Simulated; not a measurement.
# Single-point calculation of HfTi5N6

HfTi5N6 (12 atoms in the cell), computed with DFT, PBE, plane waves, PAW, no spin polarisation.

The structure was made by a generator, so it may or may not be a known phase. Figures and captions count atoms from 1; the log counts them from 0 in places.

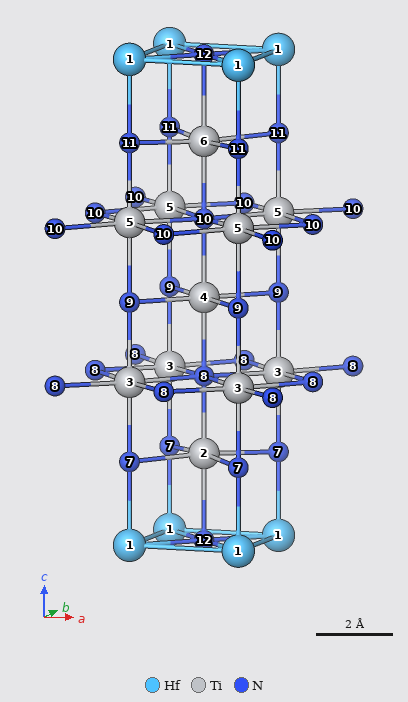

Fig. 1: The structure as given in the input (ball-and-stick view of the cell of the calculation, seen slightly off an axis; bonded neighbours outside the cell are drawn too; atoms are numbered from 1 in the order of the input). An atom can appear more than once, as a periodic image.

Key numbers

- outcome: converged
- space group (tolerance 0.01 Å): P4/mmm (123)
- electrons treated: 116
- free energy: −30543.9926 eV
- Fermi energy: 18.074 eV
- gap on the k-point mesh: none (metallic)
- pressure: 0.11 GPa
- largest force (length of the vector): 0.155 eV/Å
- hardware: 4 threads of Intel Xeon @ 2.50GHz (Skylake/Cascade Lake), 128 GiB of memory available, shared host
- wall time: 3.7 s (CPU time 13 s)
- peak memory: 0.65 GiB

Notes

Settings chosen away from the usual ones: kpoints.mp_grid.grid set to [6, 6, 2] (from [12, 12, 4]). These settings are looser than, or depart from, a standard set-up, so the numbers are not reference values for this system. Spin–orbit coupling is left out, which matters for Hf.

Input file
```yaml
crystal:
  lattice:
    - [3.0520619, 0.0, 0.0]
    - [0.0, 3.0520619, 0.0]
    - [0.0, 0.0, 12.9244067]
  atoms:
    - { symbol: Hf, position: [0.0, 0.0, 0.0] }
    - { symbol: Ti, position: [0.5, 0.5, 0.178734] }
    - { symbol: Ti, position: [0.0, 0.0, 0.335577] }
    - { symbol: Ti, position: [0.5, 0.5, 0.5] }
    - { symbol: Ti, position: [0.0, 0.0, 0.664423] }
    - { symbol: Ti, position: [0.5, 0.5, 0.821266] }
    - { symbol: "N", position: [0.0, 0.0, 0.171841] }
    - { symbol: "N", position: [0.5, 0.5, 0.338067] }
    - { symbol: "N", position: [0.0, 0.0, 0.5] }
    - { symbol: "N", position: [0.5, 0.5, 0.661933] }
    - { symbol: "N", position: [0.0, 0.0, 0.828159] }
    - { symbol: "N", position: [0.5, 0.5, 0.0] }
basis:
  ecutwfc: 420
kpoints:
  mp_grid: { grid: [6, 6, 2] }
hamiltonian:
  xc: pbe
scf:
  occupations: { method: gaussian, width: 0.1 }
output:
  forces: true
  eigenvalues: true
  stress: true
```

Run as:
```bash
dft run input.yaml --threads 4 --pin off --max-ram 8192MiB --backend cpu --events-out ev --progress --plain --runs-dir out
```

Output
```
Engine: dft, x86_64-unknown-linux-gnu
Pseudopotentials: kind: paw
Pseudopotential: Hf, paw, valence charge 26, recommended cutoff 420 eV (normal), Hf.paw
Pseudopotential: Ti, paw, valence charge 12, recommended cutoff 420 eV (normal), Ti.paw
Pseudopotential: N, paw, valence charge 5, recommended cutoff 420 eV (normal), N.paw
Functional definition: PBE
  parameter kappa = 0.804
  parameter beta = 0.06672455060314922
  exchange = pbe_x(kappa = kappa, mu = beta*pi^2/3)
  correlation = pbe_c(beta = beta)
Crystal: 12 atoms, lattice volume = 120.392 Å³
Basis set: ecut = 420 eV, 2323 PW (Γ), exchange–correlation on 48×48×180 points (8 copies of the dense FFT grid, shifted against one another)
Bands: 70, of which v1, the nominal top of the filled ones, is band 58 counted from 1 (57 counted from 0)
Symmetry: 16 space group operations
Space group: P4/mmm (ITA 123), of the structure as read, at distance tolerance 4.9e-5 Å
k-points: 20 of 72
Non-local potential: Hf, projectors of the file, l = 0: 3, l = 1: 2, l = 2: 2, l = 3: 3
Non-local potential: Ti, projectors of the file, l = 0: 3, l = 1: 2, l = 2: 3, l = 3: 1
Non-local potential: N, projectors of the file, l = 0: 2, l = 1: 2, l = 2: 1
PAW form: soft (Blöchl's): semilocal exchange-correlation on the pseudo side does not see the compensation charge
PAW one-centre angular grid: Hf, 590 points (default); XC on 64 Gauss nodes
PAW one-centre angular grid: Ti, 590 points (default); XC on 64 Gauss nodes
PAW one-centre angular grid: N, 110 points (default); XC on 64 Gauss nodes
Initial density: superposition of atomic densities (neutral atoms: chi_scale 0, normalization atom), corrected by the library's trained network
Initial wavefunctions: pseudopotential atomic-orbital guess
Functional: x = pbe(κ = 0.804, μ = 0.2195149727645171), c = pbe(β = 0.06672455060314922)
SCF iter   1: F=—  HF=-30544.003816 eV  |F-HF|=—  |Δ(HF+E_count)|=         —  Δρ=5.56e-3  dr2=2.79e-1  ethr=1.77e-3  ⟨swp⟩=4.3  Hψ=4485  notcnv=0
preconditioner: auto → Kerker (q_TF=auto, 2.711 Å⁻¹)  [metal: Δε(μ)=0.052 eV  Ē_g=18.257 eV  σ=0.100 eV  W_gap=0.29  n_scr=38 (ndim 8)  ℏωp=34.5 eV  f_vac=0.000  D(μ)=4.64/eV (n_scr^D=38)]
SCF iter   2: F=—  HF=-30543.997571 eV  |F-HF|=—  |Δ(HF+E_count)|=   6.24e-3  Δρ=2.89e-3  dr2=1.17e-1  ethr=2.41e-4  ⟨swp⟩=1.0  Hψ=1620  notcnv=0
SCF iter   3: F=—  HF=-30543.993367 eV  |F-HF|=—  |Δ(HF+E_count)|=   4.20e-3  Δρ=6.83e-4  dr2=7.71e-3  ethr=1.01e-4  ⟨swp⟩=1.3  Hψ=1320  notcnv=0  defer=1
SCF iter   4: F=—  HF=-30543.993101 eV  |F-HF|=—  |Δ(HF+E_count)|=   2.66e-4  Δρ=4.44e-4  dr2=7.77e-4  ethr=6.64e-6  ⟨swp⟩=2.0  Hψ=1792  notcnv=0  defer=1
SCF iter   5: F=—  HF=-30543.992789 eV  |F-HF|=—  |Δ(HF+E_count)|=   3.11e-4  Δρ=2.14e-4  dr2=1.35e-4  ethr=6.70e-7  ⟨swp⟩=2.1  Hψ=2393  notcnv=0  defer=1
SCF iter   6: F=—  HF=-30543.992781 eV  |F-HF|=—  |Δ(HF+E_count)|=   8.39e-6  Δρ=6.69e-5  dr2=1.22e-5  ethr=1.16e-7  ⟨swp⟩=2.0  Hψ=1580  notcnv=0  defer=1
SCF iter   7: F=—  HF=-30543.992648 eV  |F-HF|=—  |Δ(HF+E_count)|=   1.33e-4  Δρ=2.21e-5  dr2=1.03e-6  ethr=1.05e-8  ⟨swp⟩=2.0  Hψ=2406  notcnv=0
SCF iter   8: F=-30543.992648 eV  HF=-30543.992648 eV  |F-HF|=4.51e-8  |Δ(HF+E_count)|=   8.27e-8  Δρ=6.13e-6  dr2=4.52e-8  ethr=8.62e-11  ⟨swp⟩=7.6  Hψ=6389  notcnv=0
SCF 1 converged in 8 iterations: F = -30543.992648 eV  dr2 = 4.52e-8
  greatest PAW one-centre occupation: 0.999 electrons in one spin orbital (limit 2), on the Ti atom at site 3 (counted from 0), in its partial waves of l = 0
```

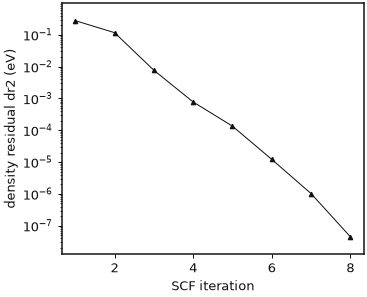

Fig. 2: Convergence of the self-consistent field: density residual dr2 against the SCF iteration. The residual falls at every step.

```
SCF converged after 8 iterations
Free energy (F): -30543.992648 eV
Harris-Foulkes:  -30543.992648 eV  (|F-HF|=4.51e-8)
Internal energy: -30543.967031 eV  (E = F + TS)
E sigma→0 (E₀):  -30543.979839 eV
Entropy (-TS):   -0.025617 eV (-2.135 meV/atom)
Fermi energy:    18.074014 eV
--- Per-component energies (eV) ---
  E_band       = -365.457941
  E_kinetic    = 2586.747466
  E_local      = -11008.260923  (includes V_loc(G=0)·N_el)
  E_nonlocal   = -939.831698
  E_hartree    = 4944.542717
  E_xc         = -1160.075757
  E_vxc        = -1351.175312  (∫ρ·V_xc dr)
  E_paw        = -12926.301094  (= ΣΔE_a)
  E_vpaw       = 457.973894  (= ΣTr[D̂ρ^β])
  E_aug_tail   = 0.001070  (compensation charges beyond the density's cutoff)
  E_ewald      = -12040.788810
  E_smearing   = -0.025617  (= −TS)
  E_closure    = -0.000000  (closes the sum)
  Σ components = -30543.992648   (vs F -30543.992648, Δ=0.00e0)
--- Forces (eV/Å), atoms counted from 1 ---
  atom   1  Hf     0.00000000     0.00000000     0.00000000
  atom   2  Ti     0.00000000     0.00000000     0.15543378
  atom   3  Ti     0.00000000     0.00000000     0.05519103
  atom   4  Ti     0.00000000    -0.00000000     0.00000000
  atom   5  Ti     0.00000000     0.00000000    -0.05519103
  atom   6  Ti     0.00000000     0.00000000    -0.15543378
  atom   7  N      0.00000000     0.00000000    -0.08672646
  atom   8  N      0.00000000     0.00000000    -0.01380605
  atom   9  N     -0.00000000     0.00000000     0.00000000
  atom  10  N      0.00000000     0.00000000     0.01380605
  atom  11  N      0.00000000     0.00000000     0.08672646
  atom  12  N      0.00000000     0.00000000     0.00000000
  max |Σ_I F_I| component: 2.78e-17 eV/Å
--- Stress (GPa, compression-positive) ---
        0.558727       0.000000       0.000000
        0.000000       0.558727       0.000000
        0.000000       0.000000      -0.796961
  P = ⅓ Tr σ = 0.1068 GPa (1.068 kbar)
--- Band table (eV; the first three rows and the last of 20) ---
  k-point 0: bands = ["-44.2990", "-39.7794", "-39.7442", "-39.7357", "-39.6523", "-39.6413", "-16.2297", "-16.1396", "-16.0736", "-15.9840", "-15.9840", "-15.9507", "-15.9507", "-15.9118", "-15.9118", "-15.8576", "-15.8200", "-15.8200", "-15.7941", "-15.7941", "-15.7800", "-13.2284", "-12.8379", "-12.8379", "0.9427", "1.5058", "1.7526", "2.1709", "2.4686", "2.5736", "5.7999", "5.7999", "5.8160", "5.8336", "5.8776", "5.8858", "5.8858", "11.7183", "11.8036", "12.4420", "12.7716", "13.3439", "14.6707", "14.6707", "14.7263", "14.7263", "14.8468", "14.8468", "14.9102", "14.9102", "14.9390", "15.2070", "15.2070", "15.5020", "15.5191", "15.8784", "15.8971", "15.8971", "16.6218", "16.9164", "17.5123", "17.5123", "17.5721", "18.5992", "18.7381", "18.7596", "18.7968", "18.7968", "19.0563", "19.4251"]
  k-point 1: bands = ["-44.2990", "-39.7795", "-39.7440", "-39.7359", "-39.6523", "-39.6413", "-16.2287", "-16.1444", "-16.0680", "-15.9837", "-15.9837", "-15.9515", "-15.9515", "-15.9111", "-15.9111", "-15.8617", "-15.8204", "-15.8204", "-15.7939", "-15.7939", "-15.7777", "-13.2284", "-12.8379", "-12.8379", "1.0047", "1.3170", "1.8954", "2.2675", "2.3471", "2.5829", "5.7999", "5.7999", "5.8159", "5.8336", "5.8776", "5.8858", "5.8858", "11.8394", "12.0303", "12.1787", "12.2012", "14.6998", "14.7018", "14.7018", "14.7410", "14.7410", "14.7484", "14.7610", "14.7610", "14.8751", "14.8751", "14.9973", "15.2090", "15.5458", "15.5458", "15.5603", "15.5603", "15.9893", "16.1833", "17.2641", "17.4271", "17.8660", "17.8660", "18.3102", "18.3102", "18.6076", "18.7400", "19.0810", "19.3965", "19.3999"]
  k-point 2: bands = ["-44.2895", "-39.7683", "-39.7337", "-39.7280", "-39.6496", "-39.6407", "-16.2142", "-16.1670", "-16.1278", "-16.0506", "-16.0068", "-16.0042", "-15.9628", "-15.9333", "-15.9020", "-15.8761", "-15.8605", "-15.8181", "-15.7962", "-15.7958", "-15.7740", "-13.2073", "-13.0530", "-12.8102", "1.3407", "1.8660", "2.0446", "2.4272", "2.6911", "2.7788", "5.8203", "5.8209", "5.8256", "5.8416", "5.8700", "5.8740", "5.8892", "11.5689", "11.5856", "12.4457", "12.5329", "12.7736", "13.1098", "13.3591", "13.3999", "13.8584", "13.9917", "14.0134", "14.0176", "14.1424", "14.1682", "14.2872", "14.3573", "14.7511", "15.1655", "16.6276", "16.8475", "16.9794", "17.7149", "17.7461", "17.7956", "18.0213", "18.3247", "18.6536", "18.6803", "19.0387", "19.4007", "19.4226", "19.8435", "20.0659"]
  k-point 19: bands = ["-44.2238", "-39.7091", "-39.6738", "-39.6737", "-39.6192", "-39.6190", "-16.2597", "-16.2597", "-16.2128", "-16.2128", "-16.1363", "-16.1363", "-16.0380", "-16.0140", "-16.0140", "-15.9831", "-15.9809", "-15.9676", "-15.9676", "-15.9027", "-15.8929", "-13.4484", "-13.4484", "-13.0891", "1.9024", "2.5125", "2.5570", "2.6869", "2.8328", "3.0311", "5.8136", "5.8136", "5.8170", "5.8878", "5.8878", "5.8882", "5.8903", "12.2454", "12.2454", "12.3975", "12.3975", "12.4983", "12.4983", "12.6272", "12.7133", "12.8875", "12.8875", "13.7502", "13.7502", "14.0241", "14.1701", "14.1884", "14.1884", "14.2705", "14.3097", "16.0736", "16.0736", "16.4272", "16.4272", "19.0047", "19.0047", "19.3279", "19.3279", "19.9783", "20.1040", "20.2408", "20.2782", "20.2787", "20.2913", "20.3165"]
```
